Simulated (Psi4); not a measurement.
## Run report: HfCl4, single-point calculation

HfCl4, computed with PBE/def2-TZVPP, RKS, dispersion D4, core potentials def2 (Psi4 1.11).

The geometry was optimised with PBE0/def2-TZVP.

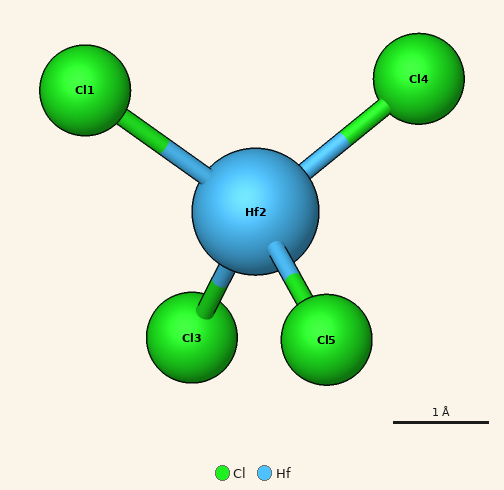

**Figure 1.** The structure as given in the input (ball-and-stick view, seen at a tilt; atoms are numbered from 1 in the order of the input). Sticks mark near contacts. Bond lengths as drawn: Cl–Hf 2.32 Å.

Input (calc.py):
```python
import psi4

psi4.set_memory('5500 MB')
psi4.set_num_threads(2)
psi4.set_output_file('output.dat', False)

geom = psi4.geometry("""
Cl    -0.027680    -0.275488     2.300649
Hf     0.011625    -0.039394    -0.005484
Cl     1.524599    -1.545651    -0.909277
Cl    -2.101411    -0.456153    -0.862315
Cl     0.649255     2.120665    -0.554994
symmetry c1
""")

psi4.set_options({
    'basis': 'def2-TZVPP',
    'reference': 'rks',
    'scf_type': 'df',
    'dft_radial_points': 99,
    'dft_spherical_points': 590,
})

E = psi4.energy("PBE-D4", molecule=geom)
print(f'total energy {E:.8f} hartree = {E * 27.211386:.5f} eV')
```

Launched with:
```bash
python calc.py
```

Log:
```
Psi4 1.11 release

   => Loading Basis Set <=

    Name: DEF2-TZVPP
    Role: ORBITAL
    Keyword: BASIS

    !!!  WARNING: ECP capability is in beta. Please check occupations closely.  !!!

   => PBE-D4(BJ,EEQ)ATM: Empirical Dispersion <=

        a1 =       0.385750
        a2 =       4.806885
       alp =      16.000000
        s6 =       1.000000
        s8 =       0.959481
        s9 =       1.000000
        ga =       3.000000
        gc =       2.000000
        wf =       6.000000

         ---------------------------------------------------------
                                   SCF
                              RKS Reference
                        2 Threads,   5245 MiB Core
         ---------------------------------------------------------

  ==> Geometry <==

    Molecular point group: c1
    Full point group: C1

    Geometry (in Angstrom), charge = 0, multiplicity = 1:

       Center              X                  Y                   Z               Mass
    ------------   -----------------  -----------------  -----------------  -----------------
         CL          -0.039115079034    -0.236197762232     2.306570463319    34.968852682000
         HF           0.000189920966    -0.000103762232     0.000437463319   179.946557000000
         CL           1.513163920966    -1.506360762232    -0.903355536681    34.968852682000
         CL          -2.112846079034    -0.416862762232    -0.856393536681    34.968852682000
         CL           0.637819920966     2.159955237768    -0.549072536681    34.968852682000

  Running in c1 symmetry.

  Rotational constants: A =      0.03368  B =      0.03363  C =      0.03360 [cm^-1]
  Rotational constants: A =   1009.75882  B =   1008.29957  C =   1007.19827 [MHz]
  Nuclear repulsion =  428.646959037791021

  Charge       = 0
  Multiplicity = 1
  Electrons    = 80
  Nalpha       = 40
  Nbeta        = 40

  ==> Algorithm <==

  SCF Algorithm Type is DF.
  DIIS enabled.
  MOM disabled.
  Fractional occupation disabled.
  Guess Type is SAD.
  Energy threshold   = 1.00e-06
  Density threshold  = 1.00e-06
  Integral threshold = 1.00e-12

  ==> Primary Basis <==

  Basis Set: DEF2-TZVPP
    Blend: DEF2-TZVPP
    Number of shells: 72
    Number of basis functions: 224
    Number of Cartesian functions: 263
    Spherical Harmonics?: true
    Max angular momentum: 4

  Core potential: DEF2-TZVPP
    Number of shells: 4
    Number of ECP primitives: 10
    Number of ECP core electrons: 60
    Max angular momentum: 3

  ==> DFT Potential <==

   => LibXC <=

    Version 7.1.2

   => Composite Functional: PBE-D4BJEEQATM <=

    PBE GGA Exchange-Correlation Functional

    Deriv               =              1
    GGA                 =           TRUE
    Meta                =          FALSE

    Exchange Hybrid     =          FALSE
    MP2 Hybrid          =          FALSE

   => Exchange Functionals <=

    1.0000     XC_GGA_X_PBE

   => Correlation Functionals <=

    1.0000     XC_GGA_C_PBE

   => LibXC Density Thresholds  <==

    XC_GGA_C_PBE:  1.00E-12
    XC_GGA_X_PBE:  1.00E-15

   => Molecular Quadrature <=

    Radial Scheme          =       TREUTLER
    Pruning Scheme         =           NONE
    Nuclear Scheme         =       TREUTLER

    Blocking Scheme        =         OCTREE
    BS radius alpha        =              1
    Pruning alpha          =              1
    Radial Points          =             99
    Spherical Points       =            590
    Total Points           =         277852
    Total Blocks           =           2210
    Max Points             =            256
    Max Functions          =            184
    Weights Tolerance      =       1.00E-15

   => Loading Basis Set <=

    Name: (DEF2-TZVPP AUX)
    Role: JKFIT
    Keyword: DF_BASIS_SCF

  ==> Integral Setup <==

  DFHelper Memory: AOs need 0.263 GiB; user supplied 2.820 GiB.
  SCF_SUBTYPE=INCORE selected. In-core MEM_DF algorithm will be used.
  Using in-core AOs.

  ==> MemDFJK: Density-Fitted J/K Matrices <==

    J tasked:                   Yes
    K tasked:                    No
    wK tasked:                   No
    Memory [MiB]:              2888
    Algorithm:                 Core
    Schwarz Cutoff:           1E-12
    Mask sparsity (%):      11.6550
    Fitting Condition:        1E-10

   => Auxiliary Basis Set <=

  Basis Set: (DEF2-TZVPP AUX)
    Blend: DEF2-UNIVERSAL-JKFIT
    Number of shells: 197
    Number of basis functions: 739
    Number of Cartesian functions: 961
    Spherical Harmonics?: true
    Max angular momentum: 6

  Cached 100.0% of DFT collocation blocks in 1.021 [GiB].

  Minimum eigenvalue in the overlap matrix is 1.8254893609E-03.
  Reciprocal condition number of the overlap matrix is 4.2290652788E-04.
    Using symmetric orthogonalization.

  ==> Pre-Iterations <==

  SCF Guess: Superposition of Atomic Densities via on-the-fly atomic UHF (no occupation information).

   -------------------------
    Irrep   Nso     Nmo
   -------------------------
     A        224     224
   -------------------------
    Total     224     224
   -------------------------

  ==> Iterations <==

                           Total Energy        Delta E     RMS |[F,P]|

   @DF-RKS iter SAD: -1888.08072848984830   -1.88808e+03   0.00000e+00
   @DF-RKS iter   1: -1888.32369001372967   -2.42962e-01   3.30454e-03 ADIIS/DIIS
   @DF-RKS iter   2: -1888.00441156500824    3.19278e-01   4.77927e-03 ADIIS/DIIS
   @DF-RKS iter   3: -1888.35849424352864   -3.54083e-01   2.04868e-03 ADIIS/DIIS
   @DF-RKS iter   4: -1888.48678127096082   -1.28287e-01   2.96098e-04 ADIIS/DIIS
   @DF-RKS iter   5: -1888.48845201363633   -1.67074e-03   9.57090e-05 DIIS
   @DF-RKS iter   6: -1888.48866585106248   -2.13837e-04   4.21352e-05 DIIS
   @DF-RKS iter   7: -1888.48871539425932   -4.95432e-05   4.89577e-06 DIIS
   @DF-RKS iter   8: -1888.48871604969736   -6.55438e-07   7.07304e-07 DIIS
  Energy and wave function converged.

  ==> Post-Iterations <==

   Electrons on quadrature grid:
      Ntotal   =   80.0000023844 ; deviation = 2.384e-06

    Orbital Energies [Eh]
    ---------------------

    Doubly Occupied:

       1A   -100.672676     2A   -100.672647     3A   -100.672638
       4A   -100.672635     5A     -9.188297     6A     -9.188264
       7A     -9.188254     8A     -9.188249     9A     -7.005891
      10A     -7.005860    11A     -7.005850    12A     -7.005845
      13A     -7.004115    14A     -7.004111    15A     -7.004082
      16A     -7.004077    17A     -7.004071    18A     -7.004068
      19A     -7.004066    20A     -7.004064    21A     -2.414679
      22A     -1.300806    23A     -1.300787    24A     -1.300774
      25A     -0.761889    26A     -0.750094    27A     -0.750055
      28A     -0.750044    29A     -0.376509    30A     -0.354820
      31A     -0.354772    32A     -0.354715    33A     -0.340468
      34A     -0.340375    35A     -0.324191    36A     -0.324168
      37A     -0.324132    38A     -0.305301    39A     -0.305273
      40A     -0.305255

    Virtual:

      41A     -0.107038    42A     -0.106954    43A     -0.078782
      44A     -0.078630    45A     -0.078558    46A     -0.036057
      47A      0.073758    48A      0.073820    49A      0.073958
      50A      0.089251    51A      0.124697    52A      0.124722
      53A      0.124800    54A      0.166846    55A      0.167090
      56A      0.215465    57A      0.238581    58A      0.238602
      59A      0.238637    60A      0.243263    61A      0.243271
      62A      0.243304    63A      0.276046    64A      0.276088
      65A      0.276106    66A      0.328355    67A      0.328391
      68A      0.330373    69A      0.330479    70A      0.330655
      71A      0.350904    72A      0.351115    73A      0.351258
      74A      0.357825    75A      0.357929    76A      0.405121
      77A      0.405349    78A      0.405597    79A      0.452013
      80A      0.452115    81A      0.452160    82A      0.470306
      83A      0.526082    84A      0.526496    85A      0.526709
      86A      0.622305    87A      0.622868    88A      0.639662
      89A      0.639860    90A      0.640266    91A      0.681048
      92A      0.710130    93A      0.710342    94A      0.710786
      95A      0.728729    96A      0.729228    97A      0.729456
      98A      0.896793    99A      0.933322   100A      0.933846
     101A      0.962607   102A      0.962734   103A      0.962987
     104A      1.178544   105A      1.179674   106A      1.214974
     107A      1.215285   108A      1.215719   109A      1.239961
     110A      1.240504   111A      1.240882   112A      1.242591
     113A      1.282509   114A      1.282661   115A      1.282762
     116A      1.441631   117A      1.472597   118A      1.472748
     119A      1.472878   120A      1.530030   121A      1.530052
     122A      1.530148   123A      1.643114   124A      1.643284
     125A      1.643405   126A      1.651799   127A      1.651844
     128A      1.704205   129A      1.704242   130A      1.704338
     131A      1.778233   132A      1.778436   133A      1.778512
     134A      1.786933   135A      1.787087   136A      1.787391
     137A      1.803717   138A      1.831003   139A      1.831514
     140A      1.857747   141A      1.858139   142A      1.858542
     143A      1.970299   144A      1.975485   145A      1.975511
     146A      1.975540   147A      1.976192   148A      1.979831
     149A      1.979892   150A      1.979971   151A      2.038139
     152A      2.079578   153A      2.079916   154A      2.080296
     155A      2.112874   156A      2.113207   157A      2.113895
     158A      2.147883   159A      2.147959   160A      2.148028
     161A      2.150331   162A      2.150780   163A      2.151027
     164A      2.169587   165A      2.170756   166A      2.198141
     167A      2.198281   168A      2.198428   169A      2.211530
     170A      2.211969   171A      2.428842   172A      2.430419
     173A      2.439601   174A      2.439764   175A      2.439892
     176A      2.481791   177A      2.699617   178A      2.699846
     179A      2.700110   180A      2.867466   181A      2.867912
     182A      2.868468   183A      3.192368   184A      7.868768
     185A      7.868834   186A      7.868892   187A      7.882281
     188A      7.882293   189A      7.904166   190A      7.904202
     191A      7.904273   192A      8.001180   193A      8.001311
     194A      8.001603   195A      8.022532   196A      8.022758
     197A      8.022870   198A      8.036429   199A      8.036521
     200A      8.036641   201A      8.037469   202A      8.037970
     203A      8.038524   204A     10.534180   205A     10.534264
     206A     10.534284   207A     10.562969   208A     10.563056
     209A     10.594109   210A     10.594163   211A     10.594234
     212A     10.812510   213A     10.812763   214A     10.813078
     215A     10.970558   216A     24.742602   217A     24.743326
     218A     24.744658   219A     24.885831   220A     42.128037
     221A     42.138438   222A     42.155473   223A     80.161368
     224A    742.969248

    Final Occupation by Irrep:
              A
    DOCC [    40 ]
    NA   [    40 ]
    NB   [    40 ]

  @DF-RKS Final Energy: -1888.48871604969736

   => Energetics <=

    Nuclear Repulsion Energy =            428.6469590377910208
    One-Electron Energy =               -3476.9527730889376471
    Two-Electron Energy =                1278.1543457203613343
    DFT Exchange-Correlation Energy =    -118.3299125977182626
    Empirical Dispersion Energy =          -0.0073351211938146
    VV10 Nonlocal Energy =                  0.0000000000000000
    Total Energy =                      -1888.4887160496973593

Computation Completed

Properties will be evaluated at   0.000000,   0.000000,   0.000000 [a0]

Properties computed using the SCF density matrix

 Multipole Moments:

 ------------------------------------------------------------------------------------
     Multipole            Electronic (a.u.)      Nuclear  (a.u.)        Total (a.u.)
 ------------------------------------------------------------------------------------

 L = 1.  Multiply by 2.5417464519 to convert [e a0] to [Debye]
 Dipole X            :          0.0268933           -0.0270898           -0.0001966
 Dipole Y            :         -0.0152863            0.0148004           -0.0004859
 Dipole Z            :          0.0630654           -0.0623986            0.0006668
 Magnitude           :                                                    0.0008481

 ------------------------------------------------------------------------------------

	total time  =          7 seconds =       0.12 minutes
```

Standard output:
```
total energy -1888.48871605 hartree = -51388.39541 eV
```

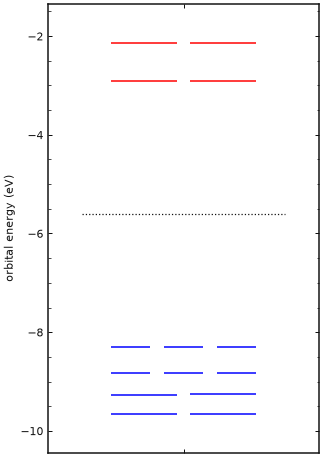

**Figure 2.** Orbital energies near the frontier; the dotted line parts filled from empty levels, and levels within 0.02 eV of each other stand side by side. Highest filled −8.31 eV, lowest empty −2.91 eV, 5.40 eV apart.

Summary:

| quantity | value |
| --- | --- |
| outcome | converged |
| total energy | −1888.488716 hartree |
| dispersion energy | −0.007335 hartree |
| basis functions | 224 |
| HOMO | −8.31 eV |
| LUMO | −2.91 eV |
| dipole moment | 0.00 D |
| hardware | 2 threads of Intel Xeon (Granite Rapids), 32 GiB of memory available, shared host |
| wall time | 8.4 s (CPU time 22 s) |
| peak memory | 1.6 GiB |
